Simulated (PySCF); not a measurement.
System: C₅H₁₁BO₂Si.

```xyz
20

B    -1.1145   -2.0770    0.0843
Si   -0.5114   -0.2276    0.0402
C     0.9431    0.0866   -1.2092
O     1.8966   -0.9613   -1.2251
C     2.6466   -1.0442   -0.0461
C    -0.2836    0.8312    1.6691
O    -1.3164    1.7515    1.2862
C    -1.6928    1.2827    0.0484
C    -2.6175    1.8459   -0.7156
H    -0.8315   -2.8040    0.9546
H    -1.7645   -2.5114   -0.7830
H     1.4442    1.0450   -1.0147
H     0.5452    0.1218   -2.2245
H     3.1844   -0.1081    0.1497
H     3.3632   -1.8515   -0.1860
H     2.0087   -1.2668    0.8202
H     0.6541    1.3752    1.8121
H    -0.5521    0.3630    2.6197
H    -2.8709    1.4190   -1.6677
H    -3.1360    2.7409   -0.4157
```

Geometry: GFN2-xTB.

Method: PBE0/pcSseg-1, SCF density, gas phase, non-relativistic in PySCF 2.14.0.

Q: What can the converged electron density and electron localisation function tell about the bonding?

A: C–C (1.33 Å): the density is about 2.3 e/Å³ at the midpoint; the ELF peaks at about 0.95 between the atoms: a short, multiple covalent bond.
C–O (1.38 Å): ρ is about 2.3 e/Å³ halfway, with its minimum of 1.9 e/Å³ about 0.5 Å from C; the ELF peaks at about 0.90 between the atoms; a shared but strongly polarised pair.
C–Si (1.92 Å): the density is about 0.87 e/Å³ at the midpoint; the ELF peaks at about 0.95 between the atoms, as expected for a covalent bond.
C–H (1.07 Å): the density is about 2 e/Å³ at the midpoint; the ELF climbs to about 1 towards the hydrogen, as it does in any bond to H: a covalent bond by its length.

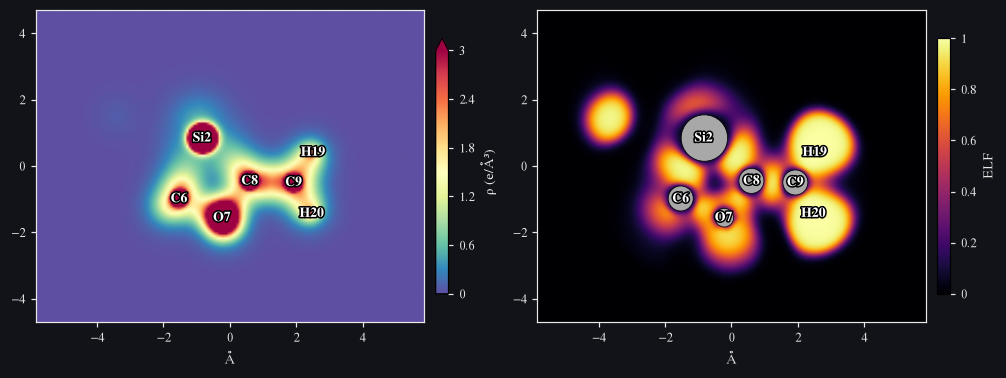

Computed electron density and electron localisation function on the plane of atoms C8, C9 and H20, in this order. Grey discs cover the atomic cores in the ELF map. 

Run time: the PBE0/pcSseg-1 NMR shielding run behind this (20 atoms in its input) took 57 s on one thread of Arm Neoverse V2, with a peak memory of 1 GiB. The host was shared with other jobs.
